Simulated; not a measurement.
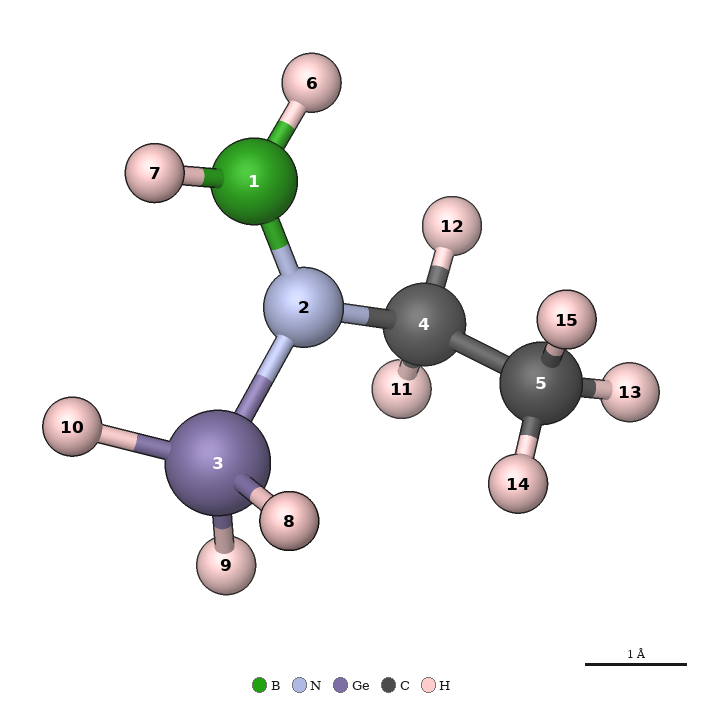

Orthographic view with a scale bar. Computed geometry: PBE0-D4/def2-TZVP optimisation. No frequency run is at hand to confirm it as a minimum.

Give an XYZ file in the frame of the picture: x to the right, y up, z towards the viewer, origin at the mean of the atomic positions.

```xyz
15
C2H10BGeN
B   -1.03   1.67   0.28
N   -0.54   0.42  -0.06
Ge  -1.39  -1.13   0.53
C    0.66   0.25  -0.87
C    1.83  -0.34  -0.09
H   -0.46   2.65  -0.10
H   -2.02   1.75   0.96
H   -0.68  -1.71   1.76
H   -1.31  -2.15  -0.62
H   -2.84  -0.77   0.86
H    0.44  -0.40  -1.73
H    0.94   1.23  -1.26
H    2.71  -0.43  -0.73
H    1.60  -1.34   0.29
H    2.08   0.30   0.76
```

Run time: the PBE0-D4/def2-TZVP relaxation behind this took 23 s of wall time on one NVIDIA H100 GPU, with 2 threads of AMD EPYC 7R13. Shared host and GPU; development build.
